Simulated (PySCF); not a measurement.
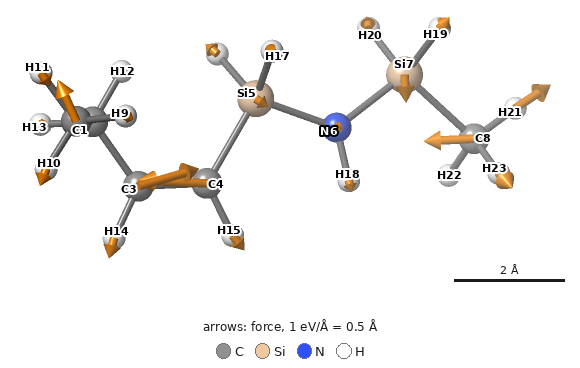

Starting geometry of C5H15NSi2 with the computed forces as orange arrows. The picture is a ball-and-stick view, seen from a free direction.

The start comes from GFN2-xTB. Its atoms were then displaced at random by about 0.01 Å.

Theory: PBE0-D3(BJ)/def2-SVP geometry optimisation, gas phase in PySCF. 

Question: What follows when this structure is relaxed?

Answer: It isn't relaxed: the largest force vector, on a C atom, is 2.82 eV/Å. The final displacements have little in common with the starting forces (cosine between the two patterns −0.02). The largest move after the best rigid fit is that of an H atom, 1.90 Å. By element the largest moves are H 1.90 Å, N 0.92 Å, C 0.61 Å, Si 0.45 Å. Near-neighbour distances that change, for instance: C–H 1.055 → 1.102 Å, C–C 1.380 → 1.343 Å, H–Si 1.468 → 1.495 Å, C–H 1.078 → 1.101 Å. Bond angles that change, for instance: Si–C–H 119.6° → 114.6°, C–Si–N 105.2° → 110.0°, N–Si–C 108.2° → 112.9°. Among other motions, groups turn about N–Si by about 60°, N–Si by about 55°, C–Si by about 40°. Over 17 geometry steps the energy falls by 0.307 eV. The run took 2.9 min on 1 thread of AMD EPYC 9R45 96-Core Processor, on a shared host.
